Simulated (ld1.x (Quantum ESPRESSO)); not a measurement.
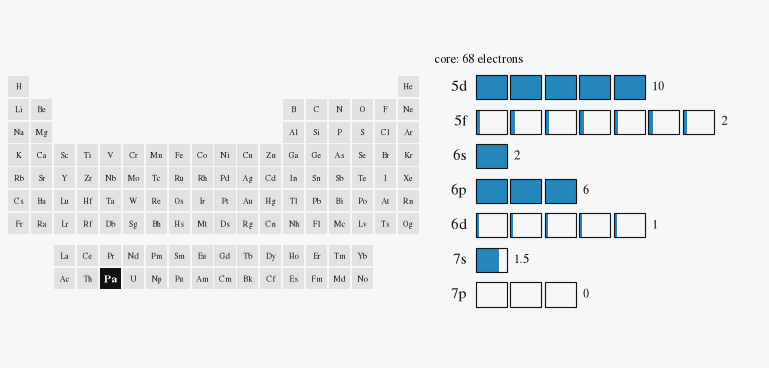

Left, the place of protactinium in the periodic table; right, the valence shells of the reference configuration: a box for each of the 2l + 1 orbitals, shaded by the share of the shell that is filled, with the electron count at the right.

**Pseudopotential generation for Pa (part 1 of 2)**

System: protactinium (Pa, Z = 91), core [Xe] 4f14, reference valence 5d10 5f2 6s2 6p6 6d1 7s1.5 7p0 (an ion of charge +0.5), valence charge 23.
Method: TM potential, LDA (PZ), fully relativistic, made with ld1.x (Quantum ESPRESSO) 7.5.

## Input file
```
 &input
   title='Pa', zed=91., rel=2, dft='PZ', iswitch=3,
   config='[Rn] 5f2 6d1 7s1.5 7p0', rel_dist='average',
   nld=7, rlderiv=2.70, eminld=-9.0, emaxld=5.0, deld=0.04
 /
 &inputp
   pseudotype=2, tm=.true., lloc=1,
   nlcc=.true.,
   file_pseudopw='Pa.UPF', file_wfcaegen='ae.wfc', file_wfcncgen='nc.wfc', file_beta='beta', file_chi='chi'
 /
4
6S  1  0   2.00   0.00  2.50  2.50  0.0
5D  3  2  10.00   0.00  1.10  1.10  0.0
5F  4  3   2.00   0.00  1.40  1.40  0.0
6P  2  1   6.00   0.00  1.85  1.85  0.0
 &test
   configts(1)='5d10 5f2 6s2 6p6 6d1 7s1.5 7p0'
 /
```

## Input of the test run
```
 &input
   title='Pa', zed=91., rel=2, dft='PZ', iswitch=2,
   config='[Rn] 5f2 6d1 7s1.5 7p0', rel_dist='average'
 /
 &test
   file_pseudo='Pa.UPF', nconf=8,
   configts(1)='5d10 5f2 6s2 6p6 6d1 7s1.5 7p0',
   configts(2)='5d10 5f2 6s2 6p6 6d1 7s2 7p0',
   configts(3)='5d10 5f2 6s2 6p6 6d1 7s1 7p0',
   configts(4)='5d10 5f2 6s2 6p6 6d1 7s0 7p0',
   configts(5)='5d10 5f2 6s2 6p6 6d1.5 7s1.5 7p0',
   configts(6)='5d10 5f2 6s1 6p6 6d1 7s2 7p0',
   configts(7)='5d10 5f2 6s2 6p6 6d2 7s1 7p0',
   configts(8)='5d10 5f2 6s2 6p6 6d0 7s2 7p0'
 /
```

Command:
```bash
ld1.x < Pa.in > Pa.out
```

## Output
```
     Program LD1 v.7.5
     --------------------------- All-electron run ----------------------------

     Pa
     dirac relativistic calculation

     atomic number is 91.00
     dft =PZ   lsd =0 sic =0 latt =0  beta=0.20 tr2=1.0E-14
     Exchange-correlation= PZ
                           (   1   1   0   0   0   0   0)
     mesh =1291 r(mesh) = 100.90107 a.u. xmin = -7.00 dx = 0.01250
     1 Ry =  13.60569312 eV, c = 137.03599908

     n l j   nl                  e(Ry)          e(Ha)          e(eV)
     Spin orbit split results
     1 0 0.5 1S 1( 2.00)     -8284.2563     -4142.1282   -112713.0494
     2 0 0.5 2S 1( 2.00)     -1540.9486      -770.4743    -20965.6743
     2 1 0.5 2P 1( 2.00)     -1485.4271      -742.7136    -20210.2654
     2 1 1.5 2P 1( 4.00)     -1219.0799      -609.5399    -16586.4265
     3 0 0.5 3S 1( 2.00)      -387.5706      -193.7853     -5273.1668
     3 1 0.5 3P 1( 2.00)      -362.3573      -181.1786     -4930.1221
     3 1 1.5 3P 1( 4.00)      -301.1759      -150.5880     -4097.7069
     4 0 0.5 4S 1( 2.00)       -98.0764       -49.0382     -1334.3969
     4 1 0.5 4P 1( 2.00)       -86.7721       -43.3861     -1180.5949
     4 1 1.5 4P 1( 4.00)       -70.8932       -35.4466      -964.5510
     3 2 1.5 3D 1( 4.00)      -261.0715      -130.5357     -3552.0582
     3 2 2.5 3D 1( 6.00)      -248.5842      -124.2921     -3382.1602
     5 0 0.5 5S 1( 2.00)       -21.7719       -10.8860      -296.2222
     5 1 0.5 5P 1( 2.00)       -17.4204        -8.7102      -237.0163
     5 1 1.5 5P 1( 4.00)       -13.7007        -6.8503      -186.4071
     4 2 1.5 4D 1( 4.00)       -52.8351       -26.4175      -718.8578
     4 2 2.5 4D 1( 6.00)       -49.9071       -24.9536      -679.0214
     6 0 0.5 6S 1( 2.00)        -3.5668        -1.7834       -48.5294
     5 2 1.5 5D 1( 4.00)        -7.3482        -3.6741       -99.9775
     5 2 2.5 5D 1( 6.00)        -6.8009        -3.4004       -92.5305
     4 3 2.5 4F 1( 6.00)       -26.1724       -13.0862      -356.0934
     4 3 3.5 4F 1( 8.00)       -25.4175       -12.7088      -345.8230
     6 1 0.5 6P 1( 2.00)        -2.3212        -1.1606       -31.5820
     6 1 1.5 6P 1( 4.00)        -1.7147        -0.8573       -23.3292
     5 3 2.5 5F 1( 0.86)        -0.4151        -0.2075        -5.6475
     5 3 3.5 5F 1( 1.14)        -0.3633        -0.1817        -4.9434
     6 2 1.5 6D 1( 0.40)        -0.4026        -0.2013        -5.4771
     6 2 2.5 6D 1( 0.60)        -0.3651        -0.1826        -4.9678
     7 0 0.5 7S 1( 1.50)        -0.4986        -0.2493        -6.7844
     7 1 0.5 7P 1( 0.00)        -0.2828        -0.1414        -3.8479
     7 1 1.5 7P 1( 0.00)        -0.2260        -0.1130        -3.0748
     Averaged results
     1 0     1S 1( 2.00)     -8284.2563     -4142.1282   -112713.0494
     2 0     2S 1( 2.00)     -1540.9486      -770.4743    -20965.6743
     2 1     2P 1( 6.00)     -1307.8623      -653.9311    -17794.3728
     3 0     3S 1( 2.00)      -387.5706      -193.7853     -5273.1668
     3 1     3P 1( 6.00)      -321.5697      -160.7848     -4375.1786
     4 0     4S 1( 2.00)       -98.0764       -49.0382     -1334.3969
     4 1     4P 1( 6.00)       -76.1862       -38.0931     -1036.5656
     3 2     3D 1(10.00)      -253.5791      -126.7895     -3450.1194
     5 0     5S 1( 2.00)       -21.7719       -10.8860      -296.2222
     5 1     5P 1( 6.00)       -14.9406        -7.4703      -203.2768
     4 2     4D 1(10.00)       -51.0783       -25.5392      -694.9560
     6 0     6S 1( 2.00)        -3.5668        -1.7834       -48.5294
     5 2     5D 1(10.00)        -7.0198        -3.5099       -95.5093
     4 3     4F 1(14.00)       -25.7410       -12.8705      -350.2246
     6 1     6P 1( 6.00)        -1.9169        -0.9584       -26.0801
     5 3     5F 1( 2.00)        -0.3855        -0.1928        -5.2451
     6 2     6D 1( 1.00)        -0.3801        -0.1900        -5.1715
     7 0     7S 1( 1.50)        -0.4986        -0.2493        -6.7844
     7 1     7P 1( 0.00)        -0.2449        -0.1225        -3.3325

     final scf error:  6.0E-15 reached in  41 iterations

     Etot =  -54576.262506 Ry,  -27288.131253 Ha, -742547.879458 eV

     Ekin =   66563.037498 Ry,   33281.518749 Ha,  905636.261526 eV
     Encl = -140617.654757 Ry,  -70308.827378 Ha,-1913200.658297 eV
     Eh   =   20388.677730 Ry,   10194.338865 Ha,  277402.092373 eV
     Exc  =    -910.322976 Ry,    -455.161488 Ha,  -12385.575060 eV

     normalization and overlap integrals

     s(1S/1S) =  1.000000  <r> =   0.0139  <r2> =    0.0003  r(max) =   0.0082
     s(2S/2S) =  1.000000  <r> =   0.0575  <r2> =    0.0040  r(max) =   0.0492
     s(2P/2P) =  1.000000  <r> =   0.0466  <r2> =    0.0028  r(max) =   0.0360
     s(2P/2P) =  1.000000  <r> =   0.0567  <r2> =    0.0039  r(max) =   0.0440
     s(3S/3S) =  1.000000  <r> =   0.1496  <r2> =    0.0258  r(max) =   0.1390
     s(3P/3P) =  1.000000  <r> =   0.1407  <r2> =    0.0232  r(max) =   0.1289
     s(3P/3P) =  1.000000  <r> =   0.1589  <r2> =    0.0293  r(max) =   0.1461
     s(4S/4S) =  1.000000  <r> =   0.3258  <r2> =    0.1200  r(max) =   0.3093
     s(4P/4P) =  1.000000  <r> =   0.3243  <r2> =    0.1199  r(max) =   0.3055
     s(4P/4P) =  1.000000  <r> =   0.3608  <r2> =    0.1479  r(max) =   0.3419
     s(3D/3D) =  1.000000  <r> =   0.1370  <r2> =    0.0220  r(max) =   0.1138
     s(3D/3D) =  1.000000  <r> =   0.1424  <r2> =    0.0237  r(max) =   0.1181
     s(5S/5S) =  1.000000  <r> =   0.6822  <r2> =    0.5205  r(max) =   0.6467
     s(5P/5P) =  1.000000  <r> =   0.7111  <r2> =    0.5681  r(max) =   0.6631
     s(5P/5P) =  1.000000  <r> =   0.7910  <r2> =    0.7026  r(max) =   0.7420
     s(4D/4D) =  1.000000  <r> =   0.3581  <r2> =    0.1478  r(max) =   0.3293
     s(4D/4D) =  1.000000  <r> =   0.3691  <r2> =    0.1568  r(max) =   0.3376
     s(6S/6S) =  1.000000  <r> =   1.5104  <r2> =    2.5489  r(max) =   1.3863
     s(5D/5D) =  1.000000  <r> =   0.8916  <r2> =    0.9034  r(max) =   0.7998
     s(5D/5D) =  1.000000  <r> =   0.9203  <r2> =    0.9627  r(max) =   0.8304
     s(4F/4F) =  1.000000  <r> =   0.3597  <r2> =    0.1519  r(max) =   0.2870
     s(4F/4F) =  1.000000  <r> =   0.3652  <r2> =    0.1564  r(max) =   0.2942
     s(6P/6P) =  1.000000  <r> =   1.6943  <r2> =    3.2287  r(max) =   1.5131
     s(6P/6P) =  1.000000  <r> =   1.9354  <r2> =    4.2205  r(max) =   1.7145
     s(5F/5F) =  1.000000  <r> =   1.5746  <r2> =    3.1515  r(max) =   1.1070
     s(5F/5F) =  1.000000  <r> =   1.6341  <r2> =    3.4260  r(max) =   1.1209
     s(6D/6D) =  1.000000  <r> =   3.0578  <r2> =   10.9613  r(max) =   2.4028
     s(6D/6D) =  1.000000  <r> =   3.2213  <r2> =   12.1749  r(max) =   2.4946
     s(7S/7S) =  1.000000  <r> =   3.9436  <r2> =   17.4455  r(max) =   3.4526
     s(7P/7P) =  1.000000  <r> =   4.9207  <r2> =   27.2864  r(max) =   4.2701
     s(7P/7P) =  1.000000  <r> =   5.5788  <r2> =   35.0179  r(max) =   4.8387

     ------------------------ End of All-electron run ------------------------

     --------------------- Generating NC pseudopotential ---------------------

      Generating local pot.: lloc=1, j= 0.50, matching radius rcloc =   1.8500

      Generating local pot.: lloc=1, j= 1.50, matching radius rcloc =   1.8500

      Computing core charge for nlcc:

       r > 0.65 : true rho core
       r < 0.65 : rho core = a sin(br)/r    a=  60.97  b=   3.75

      Integrated core pseudo-charge :  19.74

     Fully relativistic calculation: |psi|^2

     Wfc 6S LC norm =  0.99972214 SC norm =  0.00027762 missing  0.00000024

     Wfc 5D LC norm =  0.99930616 SC norm =  0.00069384 missing  0.00000000

     Wfc 5D LC norm =  0.99934394 SC norm =  0.00065606 missing  0.00000000

     Wfc 5F LC norm =  0.99973833 SC norm =  0.00026165 missing  0.00000002

     Wfc 5F LC norm =  0.99975253 SC norm =  0.00024520 missing  0.00000227

      Wfc   6S  rcut= 2.495  Using Troullier-Martins method

      Wfc   5D  rcut= 1.093  Using Troullier-Martins method

      Wfc   5D  rcut= 1.093  Using Troullier-Martins method

      Wfc   5F  rcut= 1.404  Using Troullier-Martins method

      Wfc   5F  rcut= 1.404  Using Troullier-Martins method

     ------------------- End of pseudopotential generation -------------------

     --------------------------- All-electron run ----------------------------

     Pa
     dirac relativistic calculation

     atomic number is 91.00
     dft =PZ   lsd =0 sic =0 latt =0  beta=0.20 tr2=1.0E-14
     Exchange-correlation= PZ
                           (   1   1   0   0   0   0   0)
     mesh =1291 r(mesh) = 100.90107 a.u. xmin = -7.00 dx = 0.01250
     1 Ry =  13.60569312 eV, c = 137.03599908

     n l j   nl                  e(Ry)          e(Ha)          e(eV)
     Spin orbit split results
     1 0 0.5 1S 1( 2.00)     -8284.2563     -4142.1282   -112713.0494
     2 0 0.5 2S 1( 2.00)     -1540.9486      -770.4743    -20965.6743
     2 1 0.5 2P 1( 2.00)     -1485.4271      -742.7136    -20210.2654
     2 1 1.5 2P 1( 4.00)     -1219.0799      -609.5399    -16586.4265
     3 0 0.5 3S 1( 2.00)      -387.5706      -193.7853     -5273.1668
     3 1 0.5 3P 1( 2.00)      -362.3573      -181.1786     -4930.1221
     3 1 1.5 3P 1( 4.00)      -301.1759      -150.5880     -4097.7069
     4 0 0.5 4S 1( 2.00)       -98.0764       -49.0382     -1334.3969
     4 1 0.5 4P 1( 2.00)       -86.7721       -43.3861     -1180.5949
     4 1 1.5 4P 1( 4.00)       -70.8932       -35.4466      -964.5510
     3 2 1.5 3D 1( 4.00)      -261.0715      -130.5357     -3552.0582
     3 2 2.5 3D 1( 6.00)      -248.5842      -124.2921     -3382.1602
     5 0 0.5 5S 1( 2.00)       -21.7719       -10.8860      -296.2222
     5 1 0.5 5P 1( 2.00)       -17.4204        -8.7102      -237.0163
     5 1 1.5 5P 1( 4.00)       -13.7007        -6.8503      -186.4071
     4 2 1.5 4D 1( 4.00)       -52.8351       -26.4175      -718.8578
     4 2 2.5 4D 1( 6.00)       -49.9071       -24.9536      -679.0214
     6 0 0.5 6S 1( 2.00)        -3.5668        -1.7834       -48.5294
     5 2 1.5 5D 1( 4.00)        -7.3482        -3.6741       -99.9775
     5 2 2.5 5D 1( 6.00)        -6.8009        -3.4004       -92.5305
     4 3 2.5 4F 1( 6.00)       -26.1724       -13.0862      -356.0934
     4 3 3.5 4F 1( 8.00)       -25.4175       -12.7088      -345.8230
     6 1 0.5 6P 1( 2.00)        -2.3212        -1.1606       -31.5820
     6 1 1.5 6P 1( 4.00)        -1.7147        -0.8573       -23.3292
     5 3 2.5 5F 1( 0.86)        -0.4151        -0.2075        -5.6475
     5 3 3.5 5F 1( 1.14)        -0.3633        -0.1817        -4.9434
     6 2 1.5 6D 1( 0.40)        -0.4026        -0.2013        -5.4771
     6 2 2.5 6D 1( 0.60)        -0.3651        -0.1826        -4.9678
     7 0 0.5 7S 1( 1.50)        -0.4986        -0.2493        -6.7844
     7 1 0.5 7P 1( 0.00)        -0.2828        -0.1414        -3.8479
     7 1 1.5 7P 1( 0.00)        -0.2260        -0.1130        -3.0748
     Averaged results
     1 0     1S 1( 2.00)     -8284.2563     -4142.1282   -112713.0494
     2 0     2S 1( 2.00)     -1540.9486      -770.4743    -20965.6743
     2 1     2P 1( 6.00)     -1307.8623      -653.9311    -17794.3728
     3 0     3S 1( 2.00)      -387.5706      -193.7853     -5273.1668
     3 1     3P 1( 6.00)      -321.5697      -160.7848     -4375.1786
     4 0     4S 1( 2.00)       -98.0764       -49.0382     -1334.3969
     4 1     4P 1( 6.00)       -76.1862       -38.0931     -1036.5656
     3 2     3D 1(10.00)      -253.5791      -126.7895     -3450.1194
     5 0     5S 1( 2.00)       -21.7719       -10.8860      -296.2222
     5 1     5P 1( 6.00)       -14.9406        -7.4703      -203.2768
     4 2     4D 1(10.00)       -51.0783       -25.5392      -694.9560
     6 0     6S 1( 2.00)        -3.5668        -1.7834       -48.5294
     5 2     5D 1(10.00)        -7.0198        -3.5099       -95.5093
     4 3     4F 1(14.00)       -25.7410       -12.8705      -350.2246
     6 1     6P 1( 6.00)        -1.9169        -0.9584       -26.0801
     5 3     5F 1( 2.00)        -0.3855        -0.1928        -5.2451
     6 2     6D 1( 1.00)        -0.3801        -0.1900        -5.1715
     7 0     7S 1( 1.50)        -0.4986        -0.2493        -6.7844
     7 1     7P 1( 0.00)        -0.2449        -0.1225        -3.3325

     final scf error:  6.0E-15 reached in  41 iterations

     Etot =  -54576.262506 Ry,  -27288.131253 Ha, -742547.879458 eV

     Ekin =   66563.037498 Ry,   33281.518749 Ha,  905636.261526 eV
     Encl = -140617.654757 Ry,  -70308.827378 Ha,-1913200.658297 eV
     Eh   =   20388.677730 Ry,   10194.338865 Ha,  277402.092373 eV
     Exc  =    -910.322976 Ry,    -455.161488 Ha,  -12385.575060 eV

     normalization and overlap integrals

     s(1S/1S) =  1.000000  <r> =   0.0139  <r2> =    0.0003  r(max) =   0.0082
     s(2S/2S) =  1.000000  <r> =   0.0575  <r2> =    0.0040  r(max) =   0.0492
     s(2P/2P) =  1.000000  <r> =   0.0466  <r2> =    0.0028  r(max) =   0.0360
     s(2P/2P) =  1.000000  <r> =   0.0567  <r2> =    0.0039  r(max) =   0.0440
     s(3S/3S) =  1.000000  <r> =   0.1496  <r2> =    0.0258  r(max) =   0.1390
     s(3P/3P) =  1.000000  <r> =   0.1407  <r2> =    0.0232  r(max) =   0.1289
     s(3P/3P) =  1.000000  <r> =   0.1589  <r2> =    0.0293  r(max) =   0.1461
     s(4S/4S) =  1.000000  <r> =   0.3258  <r2> =    0.1200  r(max) =   0.3093
     s(4P/4P) =  1.000000  <r> =   0.3243  <r2> =    0.1199  r(max) =   0.3055
     s(4P/4P) =  1.000000  <r> =   0.3608  <r2> =    0.1479  r(max) =   0.3419
     s(3D/3D) =  1.000000  <r> =   0.1370  <r2> =    0.0220  r(max) =   0.1138
     s(3D/3D) =  1.000000  <r> =   0.1424  <r2> =    0.0237  r(max) =   0.1181
     s(5S/5S) =  1.000000  <r> =   0.6822  <r2> =    0.5205  r(max) =   0.6467
     s(5P/5P) =  1.000000  <r> =   0.7111  <r2> =    0.5681  r(max) =   0.6631
     s(5P/5P) =  1.000000  <r> =   0.7910  <r2> =    0.7026  r(max) =   0.7420
     s(4D/4D) =  1.000000  <r> =   0.3581  <r2> =    0.1478  r(max) =   0.3293
     s(4D/4D) =  1.000000  <r> =   0.3691  <r2> =    0.1568  r(max) =   0.3376
     s(6S/6S) =  1.000000  <r> =   1.5104  <r2> =    2.5489  r(max) =   1.3863
     s(5D/5D) =  1.000000  <r> =   0.8916  <r2> =    0.9034  r(max) =   0.7998
     s(5D/5D) =  1.000000  <r> =   0.9203  <r2> =    0.9627  r(max) =   0.8304
     s(4F/4F) =  1.000000  <r> =   0.3597  <r2> =    0.1519  r(max) =   0.2870
     s(4F/4F) =  1.000000  <r> =   0.3652  <r2> =    0.1564  r(max) =   0.2942
     s(6P/6P) =  1.000000  <r> =   1.6943  <r2> =    3.2287  r(max) =   1.5131
     s(6P/6P) =  1.000000  <r> =   1.9354  <r2> =    4.2205  r(max) =   1.7145
     s(5F/5F) =  1.000000  <r> =   1.5746  <r2> =    3.1515  r(max) =   1.1070
     s(5F/5F) =  1.000000  <r> =   1.6341  <r2> =    3.4260  r(max) =   1.1209
     s(6D/6D) =  1.000000  <r> =   3.0578  <r2> =   10.9613  r(max) =   2.4028
     s(6D/6D) =  1.000000  <r> =   3.2213  <r2> =   12.1749  r(max) =   2.4946
     s(7S/7S) =  1.000000  <r> =   3.9436  <r2> =   17.4455  r(max) =   3.4526
     s(7P/7P) =  1.000000  <r> =   4.9207  <r2> =   27.2864  r(max) =   4.2701
     s(7P/7P) =  1.000000  <r> =   5.5788  <r2> =   35.0179  r(max) =   4.8387

     ------------------------ End of All-electron run ------------------------

     Computing logarithmic derivative in   2.70583

       Warning: n=3, l=1 expected 1 nodes, found 0
       Setting wfc to zero for this iteration
       (This warning will only be printed once per wavefunction)

     Computing logarithmic derivative in   2.70583
     Computing the partial wave expansion
     R is outside the sphere for l=    0 j= 0.50
       no projector for channel:   1
       no projector for channel:   1
     R is outside the sphere for l=    2 j= 1.50
     R is outside the sphere for l=    2 j= 2.50
     R is outside the sphere for l=    3 j= 2.50
     R is outside the sphere for l=    3 j= 3.50

     ---------------------- Testing the pseudopotential ----------------------

     Pa
     dirac relativistic calculation

     atomic number is 91.00   valence charge is 23.00
     dft =PZ   lsd =0 sic =0 latt =0  beta=0.20 tr2=1.0E-14
     mesh =1291 r(mesh) = 100.90107 xmin = -7.00 dx = 0.01250

     n l  j  nl             e AE (Ry)       e PS (Ry)    De AE-PS (Ry)
     3 2 1.5 5D   1( 4.00)       -7.34821       -7.34820       -0.00002
     3 2 2.5 5D   1( 6.00)       -6.80086       -6.80106        0.00020
     4 3 2.5 5F   1( 0.86)       -0.41508       -0.41496       -0.00012
     4 3 3.5 5F   1( 1.14)       -0.36333       -0.36333        0.00000
     1 0 0.5 6S   1( 2.00)       -3.56685       -3.56685       -0.00000
     2 1 0.5 6P   1( 2.00)       -2.32124       -1.88544       -0.43580  !
     2 1 1.5 6P   1( 4.00)       -1.71466       -1.88544        0.17078  !
     4 2 1.5 6D   1( 0.40)       -0.40256       -0.30698       -0.09558  !
     4 2 2.5 6D   1( 0.60)       -0.36513       -0.29037       -0.07476  !
     2 0 0.5 7S   1( 1.50)       -0.49864       -0.53420        0.03556  !
     3 1 0.5 7P   1( 0.00)       -0.28281       -0.28281        0.00000
     3 1 1.5 7P   1( 0.00)       -0.22599       -0.22599        0.00000

     eps = 5.3E-15  iter = 13

     Etot =  -54576.262506 Ry,  -27288.131253 Ha, -742547.879458 eV
     Etotps =  -443.725976 Ry,    -221.862988 Ha,   -6037.199466 eV

     Ekin =     168.100128 Ry,      84.050064 Ha,    2287.118761 eV
     Encl =    -629.114052 Ry,    -314.557026 Ha,   -8559.532736 eV
     Ehrt =     309.347504 Ry,     154.673752 Ha,    4208.887209 eV
     Ecxc =     -90.983365 Ry,     -45.491683 Ha,   -1237.891750 eV
     (Ecc =     -49.624856 Ry,     -24.812428 Ha,    -675.180559 eV)
     Epseu=    -201.076191 Ry,    -100.538096 Ha,   -2735.780951 eV

     ---------------------- End of pseudopotential test ----------------------
```

## Output of the test run (extracts)
```
     ---------------------- Testing the pseudopotential ----------------------

     Pa
     dirac relativistic calculation

     atomic number is 91.00   valence charge is 23.00
     dft =PZ   lsd =0 sic =0 latt =0  beta=0.20 tr2=1.0E-14
     mesh =1291 r(mesh) = 100.90107 xmin = -7.00 dx = 0.01250

     n l  j  nl             e AE (Ry)       e PS (Ry)    De AE-PS (Ry)
     3 2 1.5 5D   1( 4.00)       -7.34821       -7.34820       -0.00002
     3 2 2.5 5D   1( 6.00)       -6.80086       -6.80106        0.00020
     4 3 2.5 5F   1( 0.86)       -0.41508       -0.41496       -0.00012
     4 3 3.5 5F   1( 1.14)       -0.36333       -0.36333        0.00000
     1 0 0.5 6S   1( 2.00)       -3.56685       -3.56685       -0.00000
     2 1 0.5 6P   1( 2.00)       -2.32124       -1.88544       -0.43580  !
     2 1 1.5 6P   1( 4.00)       -1.71466       -1.88544        0.17078  !
     4 2 1.5 6D   1( 0.40)       -0.40256       -0.30698       -0.09558  !
     4 2 2.5 6D   1( 0.60)       -0.36513       -0.29037       -0.07476  !
     2 0 0.5 7S   1( 1.50)       -0.49864       -0.53420        0.03556  !
     3 1 0.5 7P   1( 0.00)       -0.28281       -0.28281        0.00000
     3 1 1.5 7P   1( 0.00)       -0.22599       -0.22599        0.00000

     eps = 5.1E-15  iter = 13

     Etot =  -54576.262506 Ry,  -27288.131253 Ha, -742547.879459 eV
     Etotps =  -443.725976 Ry,    -221.862988 Ha,   -6037.199467 eV

     Ekin =     168.100128 Ry,      84.050064 Ha,    2287.118760 eV
     Encl =    -629.114052 Ry,    -314.557026 Ha,   -8559.532736 eV
     Ehrt =     309.347504 Ry,     154.673752 Ha,    4208.887209 eV
     Ecxc =     -90.983365 Ry,     -45.491683 Ha,   -1237.891750 eV
     (Ecc =     -49.624856 Ry,     -24.812428 Ha,    -675.180559 eV)
     Epseu=    -201.076191 Ry,    -100.538096 Ha,   -2735.780951 eV

     ---------------------- End of pseudopotential test ----------------------
```

(Continued in part 2.) Outcome of the run: generated; 5d3/2 isn't converged at 400 Ry in the Bessel test; no spin-orbit splitting in 6p; the pseudo-atom misses its reference levels by up to 5.93 eV (6p); ld1.x warns of wrong node counts.

Time and hardware: the run behind this took 3.6 s (wall time) on one thread (processor not recorded).
